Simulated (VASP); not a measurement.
**GaN (F-43m) under biaxial strain in the (110) plane**

How do the elastic response and the band edges of GaN follow biaxial strain in the (110) plane?

Main program and level: VASP 6.6.1; LDA; plane waves and PAW (Ga_d, N); cell typed or built by script, in the first sound run; inputs show where later runs differ.

### Step 1. The starting structure

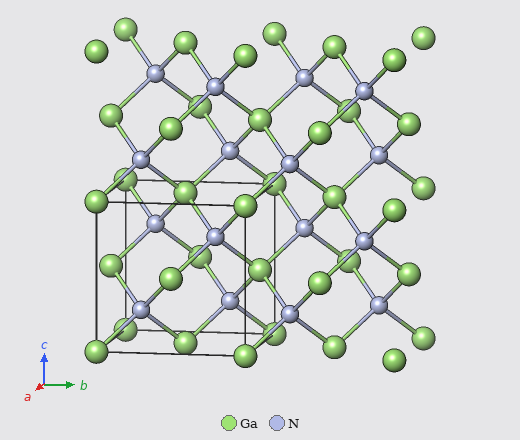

The starting structure, seen slightly off an axis (gallium green, nitrogen light blue). 1×2×2 cells are drawn. This picture shows the conventional cell, with its axes. Bonds to atoms that aren't drawn are left out. Some periodic images of atoms are drawn too.

As a file:

```
Ga N
1.0
     0.00000    2.25000    2.25000
     2.25000    0.00000    2.25000
     2.25000    2.25000    0.00000
Ga N
1 1
Direct
  0.00000 0.00000 0.00000
  0.25000 0.25000 0.25000
```

### Step 2. Relax the crystal, LDA

The series starts from the cell that this level prefers, so that zero strain is near zero stress.

This step took 2 runs in a row; the last is shown.

Level: LDA; plane waves and PAW (Ga_d, N); cell typed or built by script.

Contents of INCAR:

```
SYSTEM = GaN
PREC = Accurate
ENCUT = 600
EDIFF = 1E-07
NELM = 120
ISMEAR = 0
SIGMA = 0.02
LREAL = .FALSE.
ALGO = Normal
GGA = CA
NBANDS = 15
LASPH = .TRUE.
LORBIT = 11
LWAVE = .FALSE.
LCHARG = .FALSE.
KPAR = 12
IBRION = 2
NSW = 40
ISIF = 3
EDIFFG = -0.005
POTIM = 0.4
```

Contents of POSCAR:

```
GaN
1.0
    0.0000000000      2.2313343091      2.2313343091
    2.2313343091      0.0000000000      2.2313343091
    2.2313343091      2.2313343091      0.0000000000
Ga N
1 1
Direct
    0.0000000000      0.0000000000      0.0000000000
    0.2500000000      0.2500000000      0.2500000000
```

Contents of KPOINTS:

```
Automatic mesh
0
Gamma
11 11 11
0 0 0
```

The projector-augmented-wave data sets are Ga_d and N (LDA family, release 64).

The run is started by

```console
$ mpirun -np 12 vasp_std
```

Output:

```text
[banner, memory and clock lines left out]
running   12 mpi-ranks, on    1 nodes
[...]
|                                                                             |
|           W    W    AA    RRRRR   N    N  II  N    N   GGGG   !!!           |
|           W    W   A  A   R    R  NN   N  II  NN   N  G    G  !!!           |
|           W    W  A    A  R    R  N N  N  II  N N  N  G       !!!           |
|           W WW W  AAAAAA  RRRRR   N  N N  II  N  N N  G  GGG   !            |
|           WW  WW  A    A  R   R   N   NN  II  N   NN  G    G                |
|           W    W  A    A  R    R  N    N  II  N    N   GGGG   !!!           |
|                                                                             |
|     For optimal performance we recommend to set                             |
|       NCORE = 2 up to number-of-cores-per-socket                            |
|     NCORE specifies how many cores store one orbital (NPAR=cpu/NCORE).      |
|     This setting can greatly improve the performance of VASP for DFT.       |
[...]
|     Unfortunately you need to use the default for GW and RPA                |
|     calculations (for HF NCORE is supported but not extensively tested      |
|     yet).                                                                   |
|                                                                             |

 LDA part: xc-table for (Slater(with rela. corr.)+CA(PZ))
 , standard interpolation
 POSCAR, INCAR and KPOINTS ok, starting setup
[...]
entering main loop
       N       E                     dE             d eps       ncg     rms          rms(c)
DAV:   1     0.857532580153E+02    0.85753E+02   -0.10353E+04  1880   0.234E+03
DAV:   2    -0.962955588987E+01   -0.95383E+02   -0.88750E+02  1925   0.361E+02
DAV:   3    -0.159400123772E+02   -0.63105E+01   -0.62836E+01  1827   0.774E+01
DAV:   4    -0.160128846994E+02   -0.72872E-01   -0.72858E-01  2165   0.873E+00
[...]
DAV:  11    -0.139446167820E+02    0.68215E-04   -0.22576E-04  2527   0.281E-01    0.128E-02
DAV:  12    -0.139446187308E+02   -0.19488E-05   -0.17683E-05  1939   0.487E-02    0.284E-03
DAV:  13    -0.139446186893E+02    0.41504E-07   -0.66328E-07  2552   0.156E-02
   1 F= -.13944619E+02 E0= -.13944619E+02  d E =-.139446E+02
[...]
reached required accuracy - stopping structural energy minimisation
```

Elapsed: 6 s, on 12 MPI ranks of Intel Xeon Platinum 8259CL at 2.50GHz (Skylake/Cascade Lake), shared host; peak memory 1.8 GiB; 48 s of CPU time.

Lines that name or quote the potential files are left out of all logs, and their timing lines are given in words.

OUTCAR, selected parts (step 2):

```text
  Total        0.0013547      0.0013547      0.0013547      0.0000000      0.0000000      0.0000000
  in kB        0.0976821      0.0976821      0.0976821      0.0000000      0.0000000      0.0000000
  external PRESSURE =       0.0976821 kB  Pullay stress =       0.0000000 kB

 POSITION                                       TOTAL-FORCE (eV/Angst)
 -----------------------------------------------------------------------------------
      0.00000      0.00000      0.00000         0.000000      0.000000      0.000000
      1.11567      1.11567      1.11567        -0.000000     -0.000000     -0.000000
 -----------------------------------------------------------------------------------
    total drift:                               -0.000000     -0.000000      0.000000

  FREE ENERGIE OF THE ION-ELECTRON SYSTEM (eV)
  ---------------------------------------------------
  free  energy   TOTEN  =       -13.9446186893 eV

  energy  without entropy=      -13.9446186893  energy(sigma->0) =      -13.94461869

 reached required accuracy - stopping structural energy minimisation

[... 3 further parts left out ...]
[key lines of the parts left out:]
E-fermi :   5.4486
```

Numbers from this step:

| Property | Result |
| --- | --- |
| energy(sigma→0) of the program | -13.9446 eV |
| stress, compression positive | 0.01 along [110], 0.01 across it (mean), GPa |
| volume | 22.219 Å³ |
| ionic steps | 1 |

### Step 3. Strain along the normal, LDA

One member in full: the plane is strained by -1 %, and the strain along the normal is moved by secant steps until the normal stress is under 0.012 GPa or five steps are spent; the atoms relax at each step.

This step took 3 runs, each at a new trial strain with the atoms of the one before; the last is shown.

Level: LDA; plane waves and PAW (Ga_d, N); cell typed or built by script.

INCAR: that of step 2 with these lines changed.

```diff
@@ -15,7 +15,7 @@
 LCHARG = .FALSE.
-KPAR = 12
-IBRION = 2
-NSW = 40
-ISIF = 3
-EDIFFG = -0.005
-POTIM = 0.4
+KPAR = 3
+IBRION = 1
+NSW = 25
+ISIF = 2
+EDIFFG = -0.004
+POTIM = 0.3
```

Contents of POSCAR:

```
GaN
1.0
    0.0178958740      2.2269168400      2.2090209660
    2.2269168400      0.0178958740      2.2090209660
    2.2448127150      2.2448127150      0.0000000000
Ga N
1 1
Direct
    0.0013271028      0.0013271028      0.9986728972
    0.2486728972      0.2486728972      0.2513271028
```

KPOINTS is that of step 2.

The run is started by

```console
$ mpirun -np 3 vasp_std
```

Output:

```text
[banner, memory and clock lines left out]
running    3 mpi-ranks, on    1 nodes
[...]
LDA part: xc-table for (Slater(with rela. corr.)+CA(PZ))
 , standard interpolation
 POSCAR, INCAR and KPOINTS ok, starting setup
[...]
entering main loop
       N       E                     dE             d eps       ncg     rms          rms(c)
DAV:   1     0.854231359584E+02    0.85423E+02   -0.10242E+04  7269   0.236E+03
DAV:   2    -0.984921189603E+01   -0.95272E+02   -0.89080E+02  7404   0.356E+02
DAV:   3    -0.159684438879E+02   -0.61192E+01   -0.60908E+01  7397   0.761E+01
DAV:   4    -0.160355728601E+02   -0.67129E-01   -0.67118E-01  8098   0.845E+00
[...]
DAV:  11    -0.139381959084E+02    0.60015E-04   -0.20686E-04  9867   0.265E-01    0.854E-03
DAV:  12    -0.139381977842E+02   -0.18758E-05   -0.16719E-05  7432   0.478E-02    0.181E-03
DAV:  13    -0.139381977749E+02    0.92909E-08   -0.54927E-07  9748   0.149E-02
   1 F= -.13938198E+02 E0= -.13938198E+02  d E =-.139382E+02
 BRION: g(F)=  0.244E-08 g(S)=  0.000E+00
 reached required accuracy - stopping structural energy minimisation
```

Wall time 37 s (3 MPI ranks); peak memory 0.59 GiB.

Parts of OUTCAR (step 3):

```text
  Total        0.3558630      0.3558630      0.4903936     -0.3558992     -0.0000000     -0.0000000
  in kB       26.0245756     26.0245756     35.8629184    -26.0272191     -0.0000000     -0.0000000
  external PRESSURE =      29.3040232 kB  Pullay stress =       0.0000000 kB

 POSITION                                       TOTAL-FORCE (eV/Angst)
 -----------------------------------------------------------------------------------
      2.24481      2.24481      0.00586        -0.000000     -0.000000      0.000205
      1.12241      1.12241      1.09865         0.000000      0.000000     -0.000205
 -----------------------------------------------------------------------------------
    total drift:                                0.000000      0.000000     -0.000202

  FREE ENERGIE OF THE ION-ELECTRON SYSTEM (eV)
  ---------------------------------------------------
  free  energy   TOTEN  =       -13.9381977749 eV

  energy  without entropy=      -13.9381977749  energy(sigma->0) =      -13.93819777

[... 1 part as in an earlier step ...]

[... 3 further parts left out ...]
[key lines of the parts left out:]
E-fermi :   5.7694
```

Numbers from this step:

| Item | Value |
| --- | --- |
| energy(sigma→0) of the program | -13.9382 eV |
| stress, compression positive | 0.00 along [110], 4.40 across it (mean), GPa |
| ionic steps | 1 |

### Step 4. Band edges, TB-mBJ with spin-orbit coupling

Short lines in KPOINTS_OPT sample the zone centre along and across the axis, for masses, and the other valleys.

Level: TB-mBJ, spin-orbit coupling; plane waves and PAW (Ga_d, N); cell typed or built by script.

Contents of INCAR:

```
SYSTEM = GaN
PREC = Accurate
ENCUT = 600
EDIFF = 1E-06
NELM = 150
ISMEAR = 0
SIGMA = 0.02
LREAL = .FALSE.
ALGO = Normal
METAGGA = MBJ
LASPH = .TRUE.
LNONCOLLINEAR = .TRUE.
MAGMOM = 0 0 0 0 0 0
NBANDS = 28
GGA_COMPAT = .FALSE.
LSORBIT = .TRUE.
LWAVE = .FALSE.
LCHARG = .FALSE.
KPAR = 3
```

POSCAR is that of step 3.

Contents of KPOINTS:

```
Automatic mesh
0
Gamma
9 9 9
0 0 0
```

Contents of KPOINTS_OPT:

```
Line mode
6
Line-mode
Reciprocal
  0.00000000   0.00000000   0.00000000
  0.01263151   0.01263151   0.02526302

  0.00000000   0.00000000   0.00000000
 -0.01243011   0.01243011   0.00000000

  0.31000000   0.31000000   0.00000000
  0.50000000   0.50000000   0.00000000

  0.00000000   0.31000000   0.31000000
  0.00000000   0.50000000   0.50000000

  0.45000000   0.45000000   0.45000000
  0.50000000   0.50000000   0.50000000

  0.45000000   0.00000000   0.00000000
  0.50000000   0.00000000   0.00000000

  0.42500000   0.42500000   0.00000000
  0.42514241   0.44272124   0.01786365

  0.50000000   0.50000000   0.50000000
  0.48756989   0.51243011   0.50000000
```

The run is started by

```console
$ mpirun -np 3 vasp_ncl
```

Output:

```text
[banner, memory and clock lines left out]
running    3 mpi-ranks, on    1 nodes
[...]
|                                                                             |
|               ----> ADVICE to this user running VASP <----                  |
|                                                                             |
|     You enforced a specific xc type in the INCAR file but a different       |
|     [... a line on the potential file left out ...]
|     I HOPE YOU KNOW WHAT YOU ARE DOING!                                     |
|                                                                             |

 LDA part: xc-table for (None), standard interpolation
 POSCAR, INCAR and KPOINTS ok, starting setup
[...]
entering main loop
       N       E                     dE             d eps       ncg     rms          rms(c)
DAV:   1     0.124241146071E+03    0.12424E+03   -0.93959E+03 14812   0.254E+03
DAV:   2    -0.146594740183E+02   -0.13890E+03   -0.12856E+03 13240   0.488E+02
DAV:   3    -0.329728629318E+02   -0.18313E+02   -0.17982E+02 14496   0.139E+02
DAV:   4    -0.335626855232E+02   -0.58982E+00   -0.58753E+00 14296   0.261E+01
[...]
DAV:  48    -0.294481151004E+02    0.26597E-04   -0.32709E-10  6356   0.218E-04    0.388E-05
DAV:  49    -0.294481090214E+02    0.60791E-05   -0.13613E-10  6348   0.182E-04    0.438E-05
DAV:  50    -0.294481080855E+02    0.93588E-06   -0.49598E-11  6328   0.881E-05
   1 F= -.29448108E+02 E0= -.29448108E+02  d E =-.117331E-35  mag=    -0.0000     0.0000     0.0000
 Start KPOINTS_OPT (optional k-point list driver)
k-point batch [1-48\48]
       N       E                     dE             ncg
DAV:   1     0.507995863580E+04   -0.21518E+05     3176
DAV:   2    -0.161975293716E+04   -0.66997E+04     2808
DAV:   3    -0.244749954182E+04   -0.82775E+03     3144
DAV:   4    -0.247143232953E+04   -0.23933E+02     3040
DAV:   5    -0.247185247659E+04   -0.42015E+00     3032
DAV:   6    -0.247187116683E+04   -0.18690E-01     3644
DAV:   7    -0.247187146223E+04   -0.29540E-03     3284
DAV:   8    -0.247187146701E+04   -0.47829E-05     2392
DAV:   9    -0.247187146726E+04   -0.25017E-06     1800
```

The job ended after 19 min (3 MPI ranks; peak memory 1.9 GiB).

OUTCAR, selected parts (step 4):

```text
  LATTYP: Found a body centered orthorhombic cell.
 ALAT       =     3.1240274097
 B/A-ratio  =     1.0162025393
 C/A-ratio  =     1.4142135624

 Subroutine GETGRP returns: Found  4 space group operations
 (whereof  4 operations were pure point group operations)

The static configuration has the point symmetry C_2v.

 Found    225 irreducible k-points:

   k-points           NKPTS =    225   k-points in BZ     NKDIM =    225   number of bands    NBANDS=     28

   dimension x,y,z NGX =    28 NGY =   28 NGZ =   28
   dimension x,y,z NGXF=    56 NGYF=   56 NGZF=   56

   ENCUT  =  600.0 eV  44.10 Ry    6.64 a.u.   6.26  6.26  6.34*2*pi/ulx,y,z

   NELECT =      18.0000    total number of electrons

 E-fermi :   6.5210

 k-point     1 :       0.0000    0.0000    0.0000
  band No.  band energies     occupation
    ...
     14       6.2504      1.00000
     15       6.3345      1.00000
     16       6.3345      1.00000
     17       6.3517      1.00000
     18       6.3517      1.00000
     19       9.4295      0.00000
     20       9.4295      0.00000
     21      18.0338      0.00000
     22      18.0338      0.00000
     23      18.3571      0.00000
    ...

 k-point     2 :       0.1111   -0.0000    0.0000
  band No.  band energies     occupation
    ...
     14       5.2594      1.00000
     15       6.1181      1.00000
     16       6.1221      1.00000
     17       6.2114      1.00000
     18       6.2163      1.00000
     19      10.2737      0.00000
     20      10.2748      0.00000
     21      17.7721      0.00000
     22      17.7886      0.00000
     23      18.3321      0.00000
    ...

  Total     -113.3236486   -113.3236486   -113.0860891     -0.4115940      0.0000000      0.0000000
  in kB    -8287.4581066  -8287.4581066  -8270.0851786    -30.1002314      0.0000019      0.0000019
  external PRESSURE =   -8281.6671306 kB  Pullay stress =       0.0000000 kB

 POSITION                                       TOTAL-FORCE (eV/Angst)
 -----------------------------------------------------------------------------------
      2.24481      2.24481      0.00586         0.000000      0.000000     -0.152901
      1.12241      1.12241      1.09865        -0.000000     -0.000000      0.152901
 -----------------------------------------------------------------------------------
    total drift:                                0.000001      0.000001     -0.431224

  FREE ENERGIE OF THE ION-ELECTRON SYSTEM (eV)
  ---------------------------------------------------
  free  energy   TOTEN  =       -29.4481080855 eV

  energy  without entropy=      -29.4481080855  energy(sigma->0) =      -29.44810809

 Spin-Orbit-Coupling matrix elements
 Ion:    1  E_soc:     -0.0098069
 Ion:    2  E_soc:     -0.0000805

[... 1 part as in an earlier step ...]

[... 7 further parts left out ...]
```

### Step 5. Band edges, r2SCAN with spin-orbit coupling

Short lines in KPOINTS_OPT sample the zone centre along and across the axis, for masses, and the other valleys.

Level: r2SCAN, spin-orbit coupling; plane waves and PAW (Ga_d, N); cell typed or built by script.

INCAR: that of step 4 with these lines changed.

```diff
@@ -4,3 +4,3 @@
 EDIFF = 1E-06
-NELM = 150
+NELM = 100
 ISMEAR = 0
@@ -9,3 +9,3 @@
 ALGO = Normal
-METAGGA = MBJ
+METAGGA = R2SCAN
 LASPH = .TRUE.
```

POSCAR is that of step 4.

KPOINTS is that of step 4.

KPOINTS_OPT is that of step 4.

The run is started by

```console
$ mpirun -np 3 vasp_ncl
```

Output:

```text
[banner, memory and clock lines left out]
running    3 mpi-ranks, on    1 nodes
[...]
[... a notice as in an earlier step ...]

 LDA part: xc-table for (None), standard interpolation
 POSCAR, INCAR and KPOINTS ok, starting setup
[...]
entering main loop
       N       E                     dE             d eps       ncg     rms          rms(c)
DAV:   1     0.179367122080E+01    0.17937E+01   -0.97297E+03 14812   0.266E+03
DAV:   2    -0.142706719702E+03   -0.14450E+03   -0.13440E+03 13232   0.523E+02
DAV:   3    -0.161414730405E+03   -0.18708E+02   -0.18382E+02 14460   0.143E+02
DAV:   4    -0.162001859935E+03   -0.58713E+00   -0.58504E+00 13992   0.267E+01
[...]
DAV:  14    -0.156983550457E+03    0.49254E-05   -0.25839E-06 12184   0.192E-02    0.178E-01
DAV:  15    -0.156983572433E+03   -0.21976E-04   -0.17021E-05 14348   0.715E-02    0.220E-01
DAV:  16    -0.156983571471E+03    0.96151E-06   -0.26944E-06 13772   0.173E-02
   1 F= -.15698357E+03 E0= -.15698357E+03  d E =-.523731E-48  mag=     0.0000    -0.0000     0.0000
 Start KPOINTS_OPT (optional k-point list driver)
k-point batch [1-48\48]
       N       E                     dE             ncg
DAV:   1     0.419361480397E+04   -0.22405E+05     3168
DAV:   2    -0.258063412898E+04   -0.67742E+04     2808
DAV:   3    -0.345971149949E+04   -0.87908E+03     3164
DAV:   4    -0.348670580646E+04   -0.26994E+02     3056
DAV:   5    -0.348712805425E+04   -0.42225E+00     3096
DAV:   6    -0.348714438212E+04   -0.16328E-01     3536
DAV:   7    -0.348714476180E+04   -0.37968E-03     3340
DAV:   8    -0.348714477051E+04   -0.87174E-05     2296
DAV:   9    -0.348714477075E+04   -0.23436E-06     1796
```

Elapsed: 22 min, on 3 MPI ranks; peak memory 1.8 GiB; 53 min of CPU time.

OUTCAR, selected parts (step 5):

```text
  Total        1.2837899      1.2837899      1.4132879     -0.3623943     -0.0000000     -0.0000000
  in kB       93.8846817     93.8846817    103.3549849    -26.5022164     -0.0000000     -0.0000000
  external PRESSURE =      97.0414494 kB  Pullay stress =       0.0000000 kB

 POSITION                                       TOTAL-FORCE (eV/Angst)
 -----------------------------------------------------------------------------------
      2.24481      2.24481      0.00586        -0.000000     -0.000000      0.017021
      1.12241      1.12241      1.09865         0.000000      0.000000     -0.017021
 -----------------------------------------------------------------------------------
    total drift:                               -0.000001     -0.000001      0.013874

  FREE ENERGIE OF THE ION-ELECTRON SYSTEM (eV)
  ---------------------------------------------------
  free  energy   TOTEN  =      -156.9835714712 eV

  energy  without entropy=     -156.9835714712  energy(sigma->0) =     -156.98357147

[... 2 parts as in an earlier step ...]

[... 1 further part left out ...]
[key lines of the parts left out:]
E-fermi :   5.8237
```

This run gave:

* energy(sigma→0) of the program: -156.9836 eV
* stress, compression positive: 6.74 along [110], 11.19 across it (mean), GPa

The run ends at a pressure of 9.70 GPa, with forces up to 0.017 eV/Å.

(Part 1 of 2 ends here.)

[Lines on the potential files, build, host, timing and source positions are cut from VASP's logs without a mark.]

[Logs are printed without paths, hosts, clocks, repeated set-up lines and the standing remarks that a program may print on its own settings, such as how far it seeks lower states.]

[Hosts, paths, dates, database ids (printed as entryN), source tags and the programs' standing remarks are cut or masked in the printed files.]

[In band tables of VASP the shares of atoms and orbitals are scaled to a sum of 1 inside the atoms' spheres.]
